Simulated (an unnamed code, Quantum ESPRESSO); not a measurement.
# How much vacuum between periodic slabs? 5 systems

How wide must the gap between images be before the potential in its middle is the vacuum level?

How it was computed: Quantum ESPRESSO 7.5, PBE; structures as built, not relaxed; periodic boundaries. The level is the vacuum level over the Fermi level, or over the highest filled level of the mesh where there is a gap. The pseudopotential set stands with each system; sheets are single layers. Cells with 24 down to 8 Å between the outer atoms of neighbouring images; the level is read mid-gap.

The runs side by side:

| system | level at 24 Å (eV) | narrowest settled gap (Å) | error at the narrowest gap run (meV) | CPU time there over the widest's |
| --- | --- | --- | --- | --- |
| 1T-ZrSe2 [SSSP] | 5.46 | 8 | −7 | 0.34 |
| 2H-CrSe2 [SSSP] | 5.15 | 8 | −10 | 0.26 |
| 2H-MoTe2 [GBRV] | 4.71 | 8 | −12 | 0.26 |
| 2H-WSe2 [PseudoDojo] | 4.93 | 8 | −2 | 0.32 |
| 2H-WTe2 [PseudoDojo] | 4.47 | 8 | −7 | 0.26 |

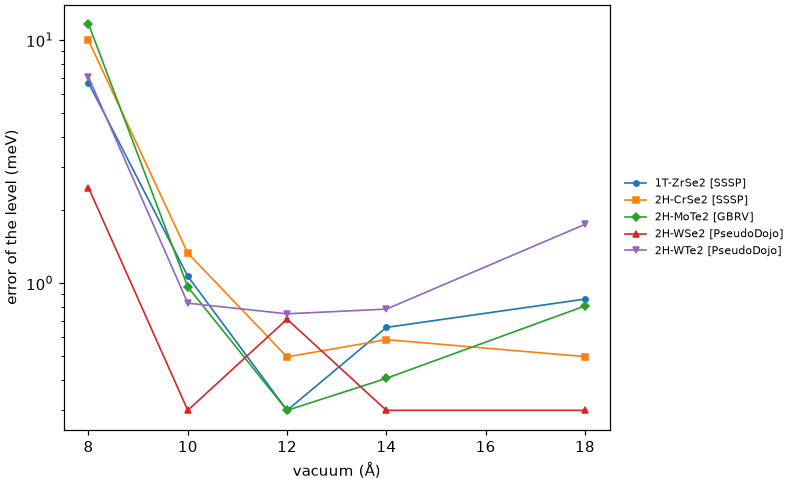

Size of the level's error against the width of the vacuum; errors under 0.3 meV are drawn at 0.3.

What this shows: Within 20 meV, the gap can shrink to 8 Å for all. At the narrowest gap the level lies over 3 meV lower in 4 systems and as much higher in 0.

What the numbers leave out: Unrelaxed model sheets can be far from their real structures. Errors of a few meV are within the SCF slack. Slabs with a dipole would need a correction besides. CPU times come from shared hosts of several kinds and are rough. Magnetic sheets, graphene and its kin, series that mix a Fermi level with a valence top, and 2H sheets in mesh series are left out of these tables, since their level hangs on where the mesh or the smearing puts the zero.

Measured cost of this study's runs, whether or not they are used above (PBE, 3 atoms), on shared hosts:

| program | run | formula | k-mesh | cutoff | hardware | runs | wall time |
| --- | --- | --- | --- | --- | --- | --- | --- |
| Quantum ESPRESSO's pw.x | SCF | ZrSe2 | 6×6×1 | 45 Ry | 4 MPI ranks of AMD EPYC 9R45 (Zen 5) | 6 | 6.8 to 20 s each |
| Quantum ESPRESSO's pp.x | post-processing | ZrSe2 | – | – | 4 MPI ranks of AMD EPYC 9R45 (Zen 5) | 6 | 1.2 to 1.8 s each |
| Quantum ESPRESSO's pw.x | SCF | CrSe2 | 12×12×1 | 45 Ry | 4 MPI ranks of Intel Xeon Platinum 8488C (Sapphire Rapids) | 6 | 12 to 45 s each |
| Quantum ESPRESSO's pp.x | post-processing | CrSe2 | – | – | 4 MPI ranks of Intel Xeon Platinum 8488C (Sapphire Rapids) | 6 | 1.5 to 2.9 s each |
| Quantum ESPRESSO's pw.x | SCF | Te2Mo | 12×12×1 | 40 Ry | 4 MPI ranks of Arm Neoverse V1 | 6 | 9.2 to 35 s each |
| Quantum ESPRESSO's pp.x | post-processing | Te2Mo | – | – | 4 MPI ranks of Arm Neoverse V1 | 6 | 0.86 to 1.1 s each |
| Quantum ESPRESSO's pw.x | SCF | WSe2 | 12×12×1 | 78 Ry | 4 MPI ranks of Arm Neoverse V2 | 6 | 21 to 64 s each |
| Quantum ESPRESSO's pp.x | post-processing | WSe2 | – | – | 4 MPI ranks of Arm Neoverse V2 | 6 | 0.72 to 0.84 s each |
| Quantum ESPRESSO's pw.x | SCF | Te2W | 12×12×1 | 68 Ry | 4 MPI ranks of Intel Xeon Platinum 8259CL at 2.50GHz (Skylake/Cascade Lake) | 6 | 25 to 99 s each |
| Quantum ESPRESSO's pp.x | post-processing | Te2W | – | – | 4 MPI ranks of Intel Xeon Platinum 8259CL at 2.50GHz (Skylake/Cascade Lake) | 6 | 1.3 to 1.7 s each |

Each time is that of one step. Some steps read the files of earlier runs, which need not all be listed here.
